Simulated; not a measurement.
# How the smearing shapes the phonons of LaBi (Fm-3m)

Aim: see how the phonons of LaBi (Fm-3m) along the first symmetry line respond to the electronic smearing.

Main program and level: unnamed code; DFT PBEsol, scalar-relativistic, plane waves, PAW.

## (1) Starting point

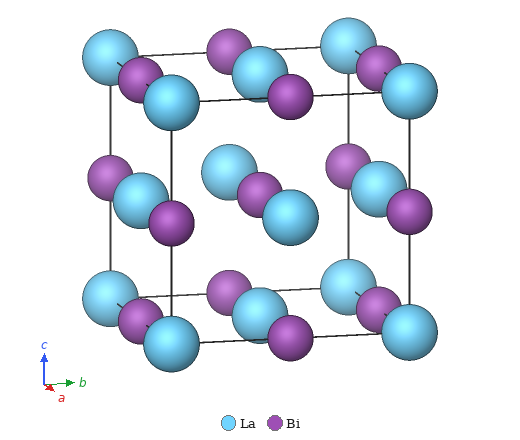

Start, viewed slightly off an axis; lanthanum blue, bismuth purple. This picture shows the conventional cell, with its axes. Some periodic images of atoms are drawn too.

## (2) Relaxation

The structure is brought to rest under this functional.

The input, input.yaml:

```yaml
crystal:
  lattice:
    - [0.0, 3.2825, 3.2825]
    - [3.2825, 0.0, 3.2825]
    - [3.2825, 3.2825, 0.0]
  atoms:
    - { symbol: La, position: [0.0, 0.0, 0.0] }
    - { symbol: Bi, position: [0.5, 0.5, 0.5] }
kpoints:
  mp_grid: { grid: [8, 8, 8] }
hamiltonian:
  xc: pbesol
scf:
  occupations: { method: gaussian, width: 0.1 }
output:
  forces: true
  stress: true
  eigenvalues: true
relax:
  adjacent_minimum: "off"
  f_tol: 0.005
  max_steps: 80
  cell: { stress_tol: 0.05 }
```

Started as:

```bash
$ dft run input.yaml --threads 4 --pin off --max-ram 8192MiB --backend cpu --events-out ev --progress --plain --runs-dir out
```

Numbers of over 12 decimals in the logs are rounded to 6 here.

Log:

```text
[the first part of the log is left out]
  E_xc         = -288.024979
  E_vxc        = -290.870424  (∫ρ·V_xc dr)
  E_paw        = -15839.317192  (= ΣΔE_a)
  E_vpaw       = -353.242642  (= ΣTr[D̂ρ^β])
  E_aug_tail   = -0.000475  (compensation charges beyond the density's cutoff)
  E_ewald      = -2136.814083
  E_core_change = 0.259262  (= ΣΔE_core)
  E_smearing   = -0.001683  (= −TS)
  E_closure    = 0.000000  (closes the sum)
  Σ components = -18405.402056   (vs F -18405.402056, Δ=0.00e0)
--- Forces (eV/Å), atoms counted from 1 ---
  atom   1  La    -0.00000000     0.00000000    -0.00000000
  atom   2  Bi     0.00000000    -0.00000000     0.00000000
  max |Σ_I F_I| component: 9.15e-29 eV/Å
--- Stress (GPa, compression-positive) ---
       -0.000287      -0.000000      -0.000000
       -0.000000      -0.000287      -0.000000
       -0.000000      -0.000000      -0.000287
  P = ⅓ Tr σ = -0.0003 GPa (-0.003 kbar)
--- Band table (eV; the first three rows and the last of 29) ---
  k-point 0: bands = ["-22.4798", "-11.4669", "-11.4669", "-11.4135", "-11.4135", "-11.4135", "-6.0978", "-6.0978", "-6.0978", "-0.3105", "10.4359", "10.4359", "10.4359", "11.3971", "11.3971", "11.3971", "11.9289"]
  k-point 1: bands = ["-22.4774", "-11.4697", "-11.4697", "-11.4135", "-11.4127", "-11.4127", "-6.1546", "-6.0923", "-6.0923", "-0.1636", "9.5115", "9.9458", "9.9458", "11.4046", "11.5583", "11.5583", "12.0781"]
  k-point 2: bands = ["-22.4713", "-11.4765", "-11.4765", "-11.4134", "-11.4104", "-11.4104", "-6.2843", "-6.0788", "-6.0788", "0.2022", "8.1879", "9.2123", "9.2123", "11.4619", "11.8494", "11.8494", "12.2144"]
  k-point 28: bands = ["-22.4597", "-11.4769", "-11.4555", "-11.4101", "-11.4101", "-11.4015", "-6.2546", "-6.2546", "-6.1901", "0.3699", "8.3895", "8.7219", "8.7219", "11.7707", "11.7707", "12.1426", "12.1426"]
--- Relaxed structure (3 steps of the walk, 3 accepted, 1 SCFs on fresh bases) ---
  F+E_penalty+E_count = -18405.40205600 eV   max|allowed force component| = 4.681e-29 eV/Å   (the final SCF, on the basis selected at the relaxed cell)
  cell:  # Å, volume = 70.4720 Å³
    - [0, 3.278401, 3.278401]
    - [3.278401, 0, 3.278401]
    - [3.278401, 3.278401, 0]
  atoms:
    - { symbol: La, position: [0, 0, 0] }
    - { symbol: Bi, position: [0.5, 0.5, 0.5] }
```

Elapsed: 2.6 s, on 4 threads of Arm Neoverse V2, shared host; peak memory 0.36 GiB; 9.2 s of CPU time.

The steps of the relaxation:

| step | energy less that of the first step (eV) | largest force component (eV/Å) | pressure (GPa) | volume (Å³) |
| --- | --- | --- | --- | --- |
| 1 | 0.0000 | 0.0000 | -0.20 | 70.74 |
| 2 | -0.0001 | 0.0000 | 0.12 | 70.32 |
| 3 | -0.0002 | 0.0000 | 0.00 | 70.47 |
| 4 | -0.0002 | 0.0000 | 0.00 | 70.47 |

The log counts 1 steps on a newly chosen plane-wave basis, not all of them marked here; energy and pressure can jump at such steps.

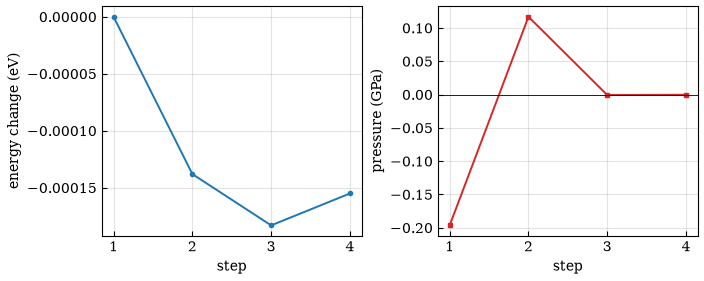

Energy and pressure along the relaxation.

```
conventional cell, symmetrised  before  after  change
                         a (Å)   6.565  6.557  -0.1 %
                         b (Å)   6.565  6.557  -0.1 %
                         c (Å)   6.565  6.557  -0.1 %
              volume (Å³/atom)   35.37  35.24  -0.4 %
```

The relaxed structure:

```cif
data_structure
_symmetry_space_group_name_H-M 'P 1'
_symmetry_Int_Tables_number 1
_cell_length_a 4.6364
_cell_length_b 4.6364
_cell_length_c 4.6364
_cell_angle_alpha 60.000
_cell_angle_beta 60.000
_cell_angle_gamma 60.000
_cell_volume 70.47
loop_
_atom_site_label
_atom_site_type_symbol
_atom_site_fract_x
_atom_site_fract_y
_atom_site_fract_z
_atom_site_occupancy
La1 La 0.00000 0.00000 0.00000 1
Bi2 Bi 0.50000 0.50000 0.50000 1
```

This step gave:

```
pressure          : -2.87e-4 GPa
volume per atom   : 35.24 Å³
metallic on mesh  : yes
gap on the k-mesh : 0 eV
```

The largest force is now zero by symmetry and the largest stress component 2.9e-4 GPa, small enough for phonons.

## (3) Phonons along a line: Fermi–Dirac smearing of 0.1 eV

Each wavevector is solved by itself, so no interpolation smooths a dip of the branch.

The input, input.yaml:

```yaml
crystal:
  lattice:
    - [0.0, 3.2784014524, 3.2784014524]
    - [3.2784014524, 0.0, 3.2784014524]
    - [3.2784014524, 3.2784014524, 0.0]
  atoms:
    - { symbol: La, position: [0.0, 0.0, 0.0] }
    - { symbol: Bi, position: [0.5, 0.5, 0.5] }
kpoints:
  mp_grid: { grid: [12, 12, 12] }
hamiltonian:
  xc: pbesol
scf:
  occupations: { method: fermi_dirac, width: 0.1 }
output:
  eigenvalues: true
phonons:
  method: dfpt
  qpoints:
    - [0, 0, 0]
    - [0.083333333, 0.0, 0.083333333]
    - [0.166666667, 0.0, 0.166666667]
    - [0.25, 0.0, 0.25]
    - [0.333333333, 0.0, 0.333333333]
    - [0.416666667, 0.0, 0.416666667]
    - [0.5, 0.0, 0.5]
```

Log:

```text
The run solves and reports these wavevectors of phonons.qpoints, in the list's order, at another value: [0.083333333, 0.0, 0.083333333] as [0.083333, 0.0, 0.083333], [0.166666667, 0.0, 0.166666667] as [0.166667, 0.0, 0.166667], [0.333333333, 0.0, 0.333333333] as [0.333333, 0.0, 0.333333], [0.416666667, 0.0, 0.416666667] as [0.416667, 0.0, 0.416667].
[...]
Crystal: 2 atoms, lattice volume = 70.472 Å³
Basis set: ecut = 420 eV, 1411 PW (Γ), exchange–correlation on 64×64×64 points (8 copies of the dense FFT grid, shifted against one another)
Bands: 17, of which v1, the nominal top of the filled ones, is band 13 counted from 1 (12 counted from 0)
Symmetry: 48 space group operations
k-points: 72 of 1728
[...]
SCF iter   1: F=—  HF=-18405.407964 eV  |F-HF|=—  |Δ(HF+E_count)|=         —  Δρ=1.83e-3  dr2=3.94e-3  ethr=1.77e-3  ⟨swp⟩=4.1  Hψ=5137  notcnv=0
[...]
SCF iter   9: F=-18405.407341 eV  HF=-18405.407341 eV  |F-HF|=3.64e-12  |Δ(HF+E_count)|=  2.18e-11  Δρ=4.19e-8  dr2=1.23e-12  ethr=1.00e-12  ⟨swp⟩=7.0  Hψ=6682  notcnv=0
SCF 1 converged in 9 iterations: F = -18405.407341 eV  dr2 = 1.23e-12
[...]
NSCF: frozen V_eff on 72 k-points
[...]
DFPT response loops at q = (0, 0, 0) (fractional): preconditioner auto → Kerker (q_TF=auto, 2.311 Å⁻¹) (partly filled bands, converged f_vac=0.000); β = 1.00, the filter's whole step (`scf.mixing.beta` (0.50) is not read by the response loops under this deck's `scf.mixing.preconditioner`; to damp them name `kerker` or `kerker_dos`, under which they read `scf.mixing.beta`, and type it under 1.00, their step now; both keys bind the ground state too); Broyden in place of MSR1
[...]
SCF converged after 9 iterations
Free energy (F): -18405.407341 eV
[...]
Internal energy: -18405.395762 eV  (E = F + TS)
E sigma→0 (E₀):  -18405.401551 eV
Entropy (-TS):   -0.011579 eV (-5.789 meV/atom)
Fermi energy:    10.220238 eV
[...]
--- Band table (eV; the first three rows and the last of 72) ---
  k-point 0: bands = [... 9 lower, -0.3123, 10.4355, 10.4355, 10.4355, 11.3976, 11.3976, 11.3976, 11.9311]
  k-point 1: bands = [... 9 lower, -0.2454, 9.9447, 10.1831, 10.1831, 11.4120, 11.4785, 11.4785, 12.0141]
  k-point 2: bands = [... 9 lower, -0.0602, 9.0541, 9.6905, 9.6905, 11.4043, 11.6539, 11.6539, 12.1383]
  k-point 71: bands = [... 9 lower, 0.3680, 8.3888, 8.7213, 8.7213, 11.7722, 11.7722, 12.1449, 12.1449]
--- Phonons (Γ-DFPT): 2 representative perturbations + reference (Σ response iterations 6) ---
  ASR residual: 8.480e-5 → 0.000e0 eV/Å²; symmetrization residual: 6.253e-6 eV/Å²
  ASR residual per site (eV/Å²): 8.48e-5 1.31e-5
  Γ frequencies (cm⁻¹): 0.00 0.00 0.00 109.77 109.77 109.77
  non-analytic LO–TO correction: not included (Born effective charges unavailable; polar crystals: no LO–TO splitting at Γ)
--- Phonons (arbitrary-q DFPT): 7 explicit q-points ---
  q = [0, 0, 0] (of the zone-centre solve; hermiticity 3.38e-6, symmetrization 4.20e-12): -0.00 -0.00 -0.00 109.77 109.77 109.77
  q = [0.083333, 0, 0.083333] (4 solved perturbations in 1608 linear systems a pass and spin channel, the states on 510 of 1728 k-point pairs; hermiticity 2.73e-6, symmetrization 2.80e-10): 11.53 11.53 33.26 110.49 110.49 113.29
[...]
sum rule: each row above includes the acoustic sum rule's correction from the zone centre's row sums; it moved no ω² by more than (0.41 cm⁻¹)²
```

Elapsed: 4.7 min, on 4 threads; peak memory 1.8 GiB.

Reading the cycles: dr2 is the Hartree energy of the density residual (eV), the measure of convergence; HF is the Harris–Foulkes estimate of the energy, which meets the free energy F at convergence.

Each wavevector solved by linear response. Frequency against |q| along the line:

| \|q\| along the line (Å⁻¹) | mode 1 = mode 2 (cm⁻¹) | mode 3 (cm⁻¹) | mode 4 (cm⁻¹) | mode 5 (cm⁻¹) | mode 6 (cm⁻¹) |
| --- | --- | --- | --- | --- | --- |
| 0.000 | 0 | 0 | 110 | 110 | 110 |
| 0.160 | 11.5 | 33.3 | 110 | 110 | 113 |
| 0.319 | 22.1 | 62.1 | 112 | 112 | 117 |
| 0.479 | 31.6 | 82.2 | 111 | 113 | 113 |
| 0.639 | 39.5 | 82.3 | 111 | 114 | 114 |
| 0.799 | 44.8 | 67.2 | 113 | 113 | 118 |
| 0.958 | 46.8 | 59.1 | 113 | 113 | 122 |

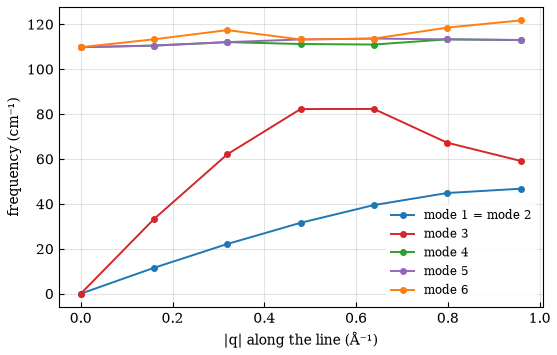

Frequency against |q| along the line.

## (4) Wavevectors along a line: Fermi–Dirac smearing of 0.25 eV

Each wavevector is solved by itself, so no interpolation smooths a dip of the branch.

input.yaml, as its differences from that of step 3:

```diff
@@ -13,3 +13,3 @@
 scf:
-  occupations: { method: fermi_dirac, width: 0.1 }
+  occupations: { method: fermi_dirac, width: 0.25 }
 output:
```

Wider smearing eases the sum over k-points of a metal but moves the result away from its zero-temperature value.

Log:

```text
band count auto-derived: 20 (N_el = 26.0; filled up to band 13; 17 by the electrons, moments and atoms)
[...]
Crystal: 2 atoms, lattice volume = 70.472 Å³
Basis set: ecut = 420 eV, 1411 PW (Γ), exchange–correlation on 64×64×64 points (8 copies of the dense FFT grid, shifted against one another)
Bands: 20, of which v1, the nominal top of the filled ones, is band 13 counted from 1 (12 counted from 0)
Symmetry: 48 space group operations
k-points: 72 of 1728
[...]
SCF iter   1: F=—  HF=-18405.458330 eV  |F-HF|=—  |Δ(HF+E_count)|=         —  Δρ=1.88e-3  dr2=3.73e-3  ethr=1.77e-3  ⟨swp⟩=5.4  Hψ=13601  notcnv=0
automatic band count: the SCF goes on with 27 bands, as 20 were too few: they end inside the smearing window of the response
[...]
SCF iter   2: F=—  HF=-18405.456917 eV  |F-HF|=—  |Δ(HF+E_count)|=   1.41e-3  Δρ=1.27e-3  dr2=2.03e-3  ethr=1.43e-5  ⟨swp⟩=2.0  Hψ=3094  notcnv=0
[...]
SCF iter  10: F=-18405.456585 eV  HF=-18405.456585 eV  |F-HF|=0.00e0  |Δ(HF+E_count)|=  7.28e-12  Δρ=1.67e-8  dr2=1.11e-13  ethr=1.00e-12  ⟨swp⟩=6.1  Hψ=7525  notcnv=0
SCF 1 converged in 10 iterations: F = -18405.456585 eV  dr2 = 1.11e-13
[...]
SCF converged after 10 iterations
Free energy (F): -18405.456585 eV
[...]
Internal energy: -18405.297188 eV  (E = F + TS)
E sigma→0 (E₀):  -18405.376886 eV
Entropy (-TS):   -0.159396 eV (-79.698 meV/atom)
Fermi energy:    10.277755 eV
[...]
--- Band table (eV; the first three rows and the last of 72) ---
  k-point 0: bands = [... 9 lower, -0.3333, 10.4377, 10.4377, 10.4377, 11.4070, 11.4070, 11.4070, 11.9826, ... 10 higher]
  k-point 1: bands = [... 9 lower, -0.2662, 9.9421, 10.1824, 10.1824, 11.4275, 11.4900, 11.4900, 12.0645, ... 10 higher]
  k-point 2: bands = [... 9 lower, -0.0807, 9.0485, 9.6870, 9.6870, 11.4241, 11.6708, 11.6708, 12.1905, ... 10 higher]
  k-point 71: bands = [... 9 lower, 0.3458, 8.3820, 8.7164, 8.7164, 11.8085, 11.8085, 12.2003, 12.2003, ... 10 higher]
[...]
ASR residual: 1.597e-4 → 0.000e0 eV/Å²; symmetrization residual: 5.196e-6 eV/Å²
  ASR residual per site (eV/Å²): 1.60e-4 2.17e-5
  Γ frequencies (cm⁻¹): 0.00 0.00 0.00 113.73 113.73 113.73
[...]
--- Phonons (arbitrary-q DFPT): 7 explicit q-points ---
[...]
```

The job ended after 6.9 min (4 threads; peak memory 2.3 GiB).

Each wavevector solved by linear response. The frequency by |q| along the line:

```
|q| along the line (Å⁻¹)  mode 1 = mode 2 (cm⁻¹)  mode 3 (cm⁻¹)  mode 4 (cm⁻¹)  mode 5 (cm⁻¹)  mode 6 (cm⁻¹)
                   0.000                       0              0            114            114            114
                   0.160                    10.9           33.1            113            114            114
                   0.319                    21.1           61.9            111            115            115
                   0.479                    30.2           81.8            106            116            116
                   0.639                    37.7           79.4            110            117            117
                   0.799                    42.8           64.1            117            117            119
                   0.958                    44.6           56.1            117            117            122
```

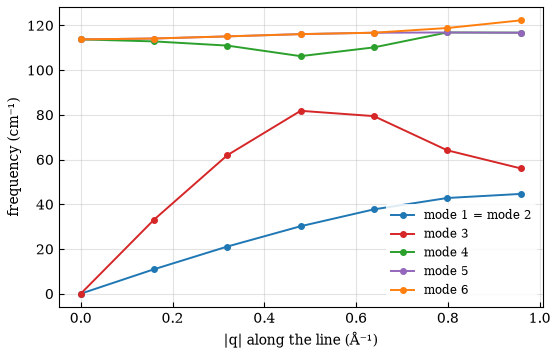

Frequency, plotted against |q| along the line.

Against step 3 (now smearing width 0.25 eV), the free energy moves by -24.6 meV an atom.

## (5) Phonons along a line: Fermi–Dirac smearing of 0.04 eV

Each wavevector is solved by itself, so no interpolation smooths a dip of the branch.

input.yaml, as its differences from that of step 4:

```diff
@@ -13,3 +13,3 @@
 scf:
-  occupations: { method: fermi_dirac, width: 0.25 }
+  occupations: { method: fermi_dirac, width: 0.04 }
 output:
```

Narrower smearing comes nearer the zero-temperature value but asks more of the mesh.

Log:

```text
[...]
Crystal: 2 atoms, lattice volume = 70.472 Å³
Basis set: ecut = 420 eV, 1411 PW (Γ), exchange–correlation on 64×64×64 points (8 copies of the dense FFT grid, shifted against one another)
Bands: 17, of which v1, the nominal top of the filled ones, is band 13 counted from 1 (12 counted from 0)
Symmetry: 48 space group operations
k-points: 72 of 1728
[...]
SCF iter   1: F=—  HF=-18405.403742 eV  |F-HF|=—  |Δ(HF+E_count)|=         —  Δρ=1.82e-3  dr2=3.93e-3  ethr=1.77e-3  ⟨swp⟩=4.2  Hψ=5169  notcnv=0
[...]
SCF iter   9: F=-18405.403113 eV  HF=-18405.403113 eV  |F-HF|=3.64e-12  |Δ(HF+E_count)|=  3.64e-12  Δρ=5.01e-8  dr2=1.72e-12  ethr=1.00e-12  ⟨swp⟩=7.2  Hψ=6659  notcnv=0
SCF 1 converged in 9 iterations: F = -18405.403113 eV  dr2 = 1.72e-12
[...]
WARN: eigensolver did not converge in 2 slots of this pass, the one above among them; of largest residual over every band (k=16): 1 band(s) unlocked (lowest unlocked band 16, counted from 0; max residual 1.06e-3 eV among the unlocked bands, 1.06e-3 eV over every band); of lowest unlocked band (k=16): band 16
[...]
SCF converged after 9 iterations
Free energy (F): -18405.403113 eV
[...]
Internal energy: -18405.401734 eV  (E = F + TS)
E sigma→0 (E₀):  -18405.402424 eV
Entropy (-TS):   -0.001378 eV (-0.689 meV/atom)
Fermi energy:    10.222296 eV
[...]
--- Band table (eV; the first three rows and the last of 72) ---
  k-point 0: bands = [... 9 lower, -0.3095, 10.4368, 10.4368, 10.4368, 11.3972, 11.3972, 11.3972, 11.9301]
  k-point 1: bands = [... 9 lower, -0.2426, 9.9459, 10.1843, 10.1843, 11.4117, 11.4781, 11.4781, 12.0132]
  k-point 2: bands = [... 9 lower, -0.0574, 9.0552, 9.6917, 9.6917, 11.4039, 11.6535, 11.6535, 12.1373]
  k-point 71: bands = [... 9 lower, 0.3710, 8.3900, 8.7223, 8.7223, 11.7718, 11.7718, 12.1442, 12.1442]
[...]
ASR residual: 9.055e-5 → 0.000e0 eV/Å²; symmetrization residual: 5.066e-6 eV/Å²
  ASR residual per site (eV/Å²): 9.06e-5 1.94e-6
  Γ frequencies (cm⁻¹): 0.00 0.00 0.00 109.35 109.35 109.35
[...]
--- Phonons (arbitrary-q DFPT): 7 explicit q-points ---
[...]
```

Elapsed: 4.7 min, on 4 threads; peak memory 1.8 GiB; 18 min of CPU time.

[end of part 1 of 2]

[Logs are printed without paths, hosts, clocks, repeated set-up lines and the standing remarks that a program may print on its own settings, such as how far it seeks lower states.]

[Hosts, paths, dates, database ids (printed as entryN), source tags and the programs' standing remarks are cut or masked in the printed files.]
